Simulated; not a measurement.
**Be2Ge: one candidate structure**

Aim: relax Be2Ge from this start, marcasite type (Pnnm, No. 58), and see where it ends.

Computed with an electronic-structure code (DFT PBE, scalar-relativistic, plane waves, PAW, unless a step's input says otherwise).

### 1 The system as given

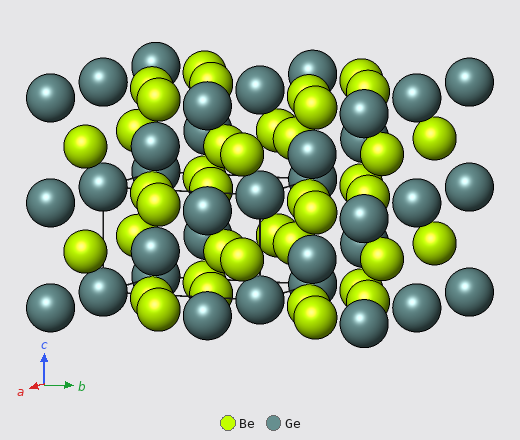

Start, viewed slightly off an axis; beryllium green, germanium teal. 2×2×2 cells are drawn. Atoms on the faces are drawn again on the opposite ones.

As a file:

```cif
data_structure
_symmetry_space_group_name_H-M 'P 1'
_symmetry_Int_Tables_number 1
_cell_length_a 4.0127
_cell_length_b 4.8975
_cell_length_c 3.0573
_cell_angle_alpha 90.000
_cell_angle_beta 90.000
_cell_angle_gamma 90.000
_cell_volume 60.08
loop_
_atom_site_label
_atom_site_type_symbol
_atom_site_fract_x
_atom_site_fract_y
_atom_site_fract_z
_atom_site_occupancy
Be1 Be 0.20040 0.37870 0.00000 1
Be2 Be 0.79960 0.62130 0.00000 1
Be3 Be 0.70040 0.12130 0.50000 1
Be4 Be 0.29960 0.87870 0.50000 1
Ge1 Ge 0.00000 0.00000 0.00000 1
Ge2 Ge 0.50000 0.50000 0.50000 1
```

### 2 Probe: one point at the start

The input, input.yaml:

```yaml
crystal:
  lattice:
    - [4.0127240793, 0.0, 0.0]
    - [0.0, 4.8974987717, 0.0]
    - [0.0, 0.0, 3.0573479778]
  atoms:
    - { symbol: Be, position: [0.2004, 0.3787, 0.0] }
    - { symbol: Be, position: [0.7996, 0.6213, 0.0] }
    - { symbol: Be, position: [0.7004, 0.1213, 0.5] }
    - { symbol: Be, position: [0.2996, 0.8787, 0.5] }
    - { symbol: Ge, position: [0.0, 0.0, 0.0] }
    - { symbol: Ge, position: [0.5, 0.5, 0.5] }
basis:
  ecutwfc: 420
kpoints:
  mp_grid: { grid: [4, 4, 6] }
hamiltonian:
  xc: pbe
scf:
  occupations: { method: gaussian, width: 0.1 }
  lower_state_search: "off"
output:
  forces: true
  stress: true
  eigenvalues: true
```

Run with:

```console
> dft run input.yaml --threads 1 --pin off --max-ram 2560MiB --backend cpu --events-out ev --progress --plain --runs-dir out
```

What it wrote, cut to the lines that bear on the results:

```text
Warning: RAYON_NUM_THREADS=1 ignored (pool sized by the plan → 1); use --threads N
[...]
Pseudopotentials: kind: paw
Pseudopotential: Be, paw, valence charge 2, recommended cutoff 420 eV (normal), Be.paw
Pseudopotential: Ge, paw, valence charge 14, recommended cutoff 420 eV (normal), Ge.paw
Functional definition: PBE
[...]
Crystal: 6 atoms, lattice volume = 60.084 Å³
Basis set: ecut = 420 eV, 1187 PW (Γ), exchange–correlation on 54×72×48 points (8 copies of the dense FFT grid, shifted against one another)
Bands: 24, of which v1, the nominal top of the filled ones, is band 18 counted from 1 (17 counted from 0)
Symmetry: 8 space group operations
Space group: Pnnm (ITA 58), of the structure as read, at distance tolerance 3.9e-5 Å
[...]
SCF converged after 6 iterations
Free energy (F): -8953.097737 eV
[...]
E sigma→0 (E₀):  -8953.095389 eV
Entropy (-TS):   -0.004695 eV (-0.782 meV/atom)
Fermi energy:    11.145312 eV
[...]
--- Forces (eV/Å), atoms counted from 1 ---
  atom   1  Be     0.13886094    -0.31275618    -0.00000000
  atom   2  Be    -0.13886094     0.31275618     0.00000000
  atom   3  Be     0.13886094     0.31275618    -0.00000000
  atom   4  Be    -0.13886094    -0.31275618     0.00000000
  atom   5  Ge     0.00000000     0.00000000    -0.00000000
  atom   6  Ge    -0.00000000     0.00000000    -0.00000000
[...]
--- Stress (GPa, compression-positive) ---
       50.796148      -0.000000       0.000000
       -0.000000      52.480110      -0.000000
        0.000000      -0.000000      64.437299
  P = ⅓ Tr σ = 55.9045 GPa (559.045 kbar)
--- Band table (eV; the first three rows and the last of 36) ---
[... band rows left out ...]
[...]
```

Wall time 3.8 s (1 thread of Arm Neoverse V1, shared host); peak memory 0.33 GiB.

The probe gives pressure 55.9 GPa, largest force 0.34 eV/Å, gap on this mesh none (metal). With stress or forces this large, a rough relaxation on a coarse mesh goes ahead of the careful one.

(Part 1 of 3 ends here.)
